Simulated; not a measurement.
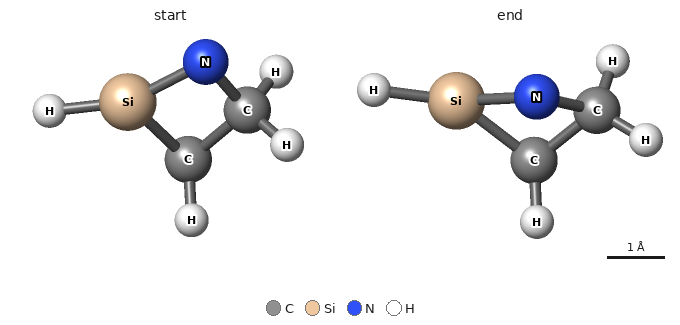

The structure of C₂H₄NSi (charge +1) before (left) and after (right) a relaxation, at one scale.

The picture is a ball-and-stick view, seen from a free direction.

The run was meant to prepare an end point of a later path (hydrogen shift) calculation, from a guessed geometry; whether the relaxed structure still is that end point isn't judged here.

Computed with RKS B3LYP/cc-pVDZ. (no spin polarisation; force threshold 0.02 eV/Å; at most 50 steps)

Question: Describe what moved and what it gained.

Answer: After 8 accepted moves (9 points after the start) the energy has fallen by 61.4 kcal/mol. Largest force component: 3.5 eV/Å at the start, 0.0079 eV/Å at the end. The line search rejected the trial step at point 8 of the run, counted from 0. The largest move after the best rigid fit is that of the N atom, 0.63 Å. By element the largest moves are N 0.63 Å, H 0.48 Å, Si 0.48 Å, C 0.27 Å. Among the contacts that change: C–N 2.463 → 1.852 Å, C–Si 2.167 → 2.489 Å, C–Si 1.909 → 1.809 Å, N–Si 1.632 → 1.706 Å. Among the angles between lasting bonds that change: C–Si–H 108.0° → 149.3°, C–C–N 107.9° → 76.8°, C–Si–N 87.8° → 63.5°. Among other motions, torsion angles change about C–N by about 35°.

The B3LYP/cc-pVDZ relaxation behind this (8 atoms in its input) took 12 s on one thread of AMD EPYC 9R45 (Zen 5), with a peak memory of 0.17 GiB. Launch command: `dft run input.yaml --threads 1 --pin off --max-ram 2048MiB --backend cpu --events-out ev --progress --plain --runs-dir out`. The host was shared, so the time is rough. The program was a development build.
